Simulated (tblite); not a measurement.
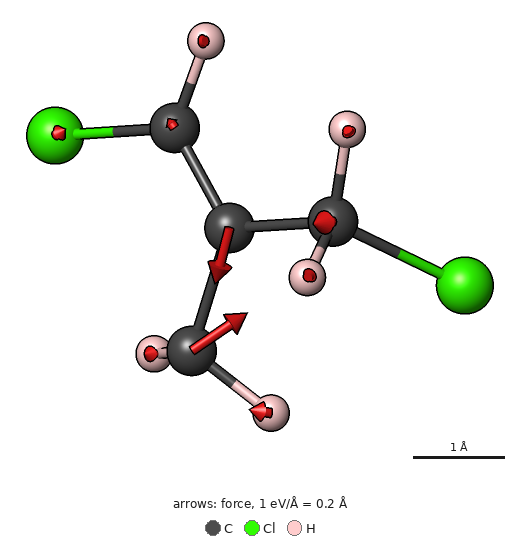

Starting geometry of C₄H₅Cl₂ (multiplicity 2) with the computed forces as red arrows. A ball-and-stick model, seen from a free direction.

Level of theory: GFN2-xTB geometry optimisation, gas phase in tblite. 

**Is this structure relaxed? If not, where do the atoms go?**

It isn't relaxed: the largest force vector, on a C atom, is 3.83 eV/Å. The final displacements have little in common with the starting forces (cosine between the two patterns 0.19). Over 75 geometry steps the energy falls by 0.840 eV. The largest move after the best rigid fit is that of a Cl atom, 1.10 Å. By element the largest moves are Cl 1.10 Å, H 0.72 Å, C 0.21 Å. Some distances before and after: C–C 1.502 → 1.366 Å, C–C 1.344 → 1.391 Å, C–H 1.120 → 1.074 Å, C–Cl 1.738 → 1.694 Å. Among the angles between lasting bonds that change: C–C–H 109.0° → 121.2°, H–C–H 108.9° → 117.6°, Cl–C–H 112.9° → 106.4°. Among other motions, groups turn about C–C by about 40°. Cost: 0.66 s on 1 thread of Intel(R) Xeon(R) Platinum 8259CL CPU @ 2.50GHz, on a shared host.
